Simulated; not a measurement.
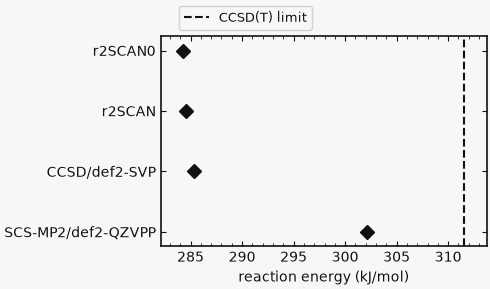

Electronic reaction energy of CH₄MgS (C[S][MgH]) → H ([H]) [doublet] + CH₃MgS (C[S][Mg]) [doublet] (SMILES in brackets) at several levels (functionals in def2-TZVPP unless a basis is named), isolated molecules at PBE0-D4 triple-zeta geometries, minima by their frequencies, no zero-point or thermal terms. The line is frozen-core CCSD(T) at the basis limit (MP2 extrapolated from triple and quadruple zeta, plus CCSD(T) less MP2 in a smaller set). The distance of CCSD/def2-SVP and SCS-MP2/def2-QZVPP to the limit includes basis error. The limit lies 17.2 kJ/mol from CCSD(T)/def2-TZVPP, so the line itself is uncertain by a part of that.

Q: What do zero-point energy and temperature add?

A: Zero-point change −14.0 kJ/mol; at 298.15 K and 1 bar the CCSD(T) limit plus thermal terms gives an enthalpy of reaction of 301.8 and a free energy of 268.6 kJ/mol (harmonic PBE0-D4 modes, ideal gas).

Q: Give the values.

A:
```tsv
level	kJ/mol	less CCSD(T) limit
r2SCAN0	284.3	−27.3
r2SCAN	284.5	−27.0
CCSD/def2-SVP	285.3	−26.3
SCS-MP2/def2-QZVPP	302.2	−9.4
CCSD(T) limit	311.5	0.0
```

Note: outer-core shells are correlated without core-valence functions, which makes the correlated values less sure.
